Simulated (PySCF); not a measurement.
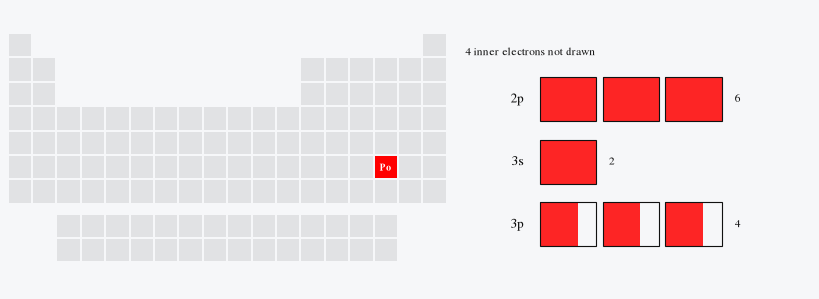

Fig. 1: Left, the place of polonium in the periodic table; right, the outer shells of the nominal configuration: a box for each of the 2l + 1 orbitals, shaded by the share of the shell that is filled, with the electron count at the right.

Po⁶⁸⁺: atomic calculation

Po⁶⁸⁺, configuration 1s2 2s2 2p6 3s2 3p4, multiplicity 3. Computed at this level: unrestricted r2SCAN, even-tempered 17s13p4d4f, spin-free X2C-1e, Gaussian nucleus (PySCF).

The input:
```python
from pyscf import gto, scf, dft, mp, cc
mol = gto.M(atom="Po 0 0 0", charge=68, spin=2, symmetry="D2h",
            basis=gto.etbs([(0, 17, 20, 2.5), (1, 13, 26, 2.5), (2, 4, 110, 2.7), (3, 4, 160, 2.7)]),
            nucmod="G")
mf = dft.UKS(mol, xc="R2SCAN").sfx2c1e()
mf.irrep_nelec = {'Ag': (3, 3), 'B1u': (2, 1), 'B2u': (2, 2), 'B3u': (2, 1)}
mf.kernel()
```

The script is an equivalent of what the driver set up; the driver started from orbitals of its own, so the log can be shorter than this script's would be, and it computed the properties (radii, ⟨L²⟩, response) afterwards. It held the occupations shell by shell, which the script's counts by irreducible representation don't always enforce.

Log (extracts):
```
damping factor = 0
level_shift factor = 0
DIIS = <class 'pyscf.scf.diis.CDIIS'>
diis_start_cycle = 1
diis_space = 10
diis_damp = 0
SCF conv_tol = 1e-09
SCF conv_tol_grad = None
number electrons alpha = 9  beta = 7
XC functionals = R2SCAN
    J. W. Furness, A. D. Kaplan, J. Ning, J. P. Perdew, and J. Sun.,  J. Phys. Chem. Lett. 11, 8208-8215 (2020)
    J. W. Furness, A. D. Kaplan, J. Ning, J. P. Perdew, and J. Sun.,  J. Phys. Chem. Lett. 11, 9248-9248 (2020)
    J. W. Furness, A. D. Kaplan, J. Ning, J. P. Perdew, and J. Sun.,  J. Phys. Chem. Lett. 11, 8208-8215 (2020)
    J. W. Furness, A. D. Kaplan, J. Ning, J. P. Perdew, and J. Sun.,  J. Phys. Chem. Lett. 11, 9248-9248 (2020)
cycle= 1 E= -16658.2093481217  delta_E= -0.015  |g|= 0.0361  |ddm|= 0.021
cycle= 2 E= -16658.2093519064  delta_E= -3.78e-06  |g|= 0.000873  |ddm|= 0.00044
cycle= 3 E= -16658.2093519098  delta_E= -3.37e-09  |g|= 2.61e-05  |ddm|= 1.3e-05
cycle= 4 E= -16658.2093519098  delta_E= -7.28e-12  |g|= 8.31e-07  |ddm|= 3.06e-07
converged SCF energy = -16658.2093519098  <S^2> = 2.0001145  2S+1 = 3.0000764
```

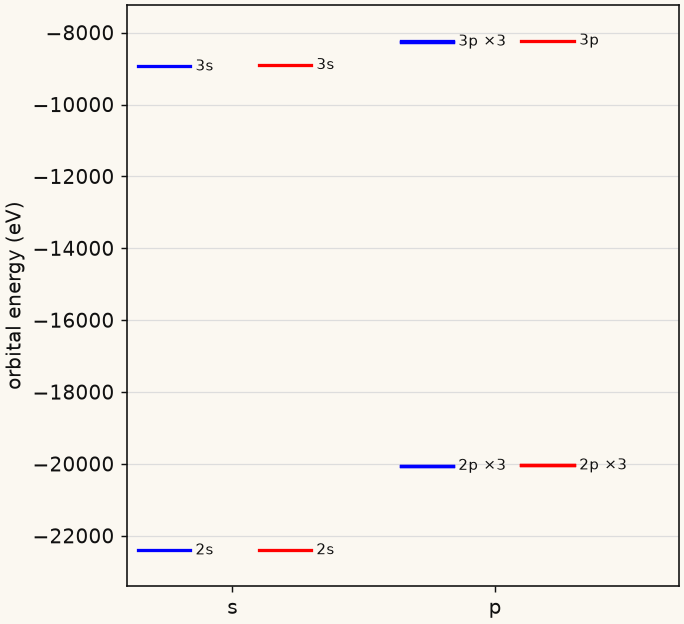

Fig. 2: Orbital energies of the mean field, from the top down to −22.41 keV, by angular momentum, α spin at the left of each column and β at the right; ×n counts the orbitals under one label. The highest filled orbital is 3p β at −8223 eV, the lowest empty one p β at −8209 eV.

Results in brief:

- outcome: converged
- total energy: −16658.2094 hartree
- ⟨S²⟩: 2.000
- ⟨L²⟩: 2.00
- SCF iterations: 4
- hardware: 1 CPU thread, shared host
- CPU time: 0.98 s (integrals apart)
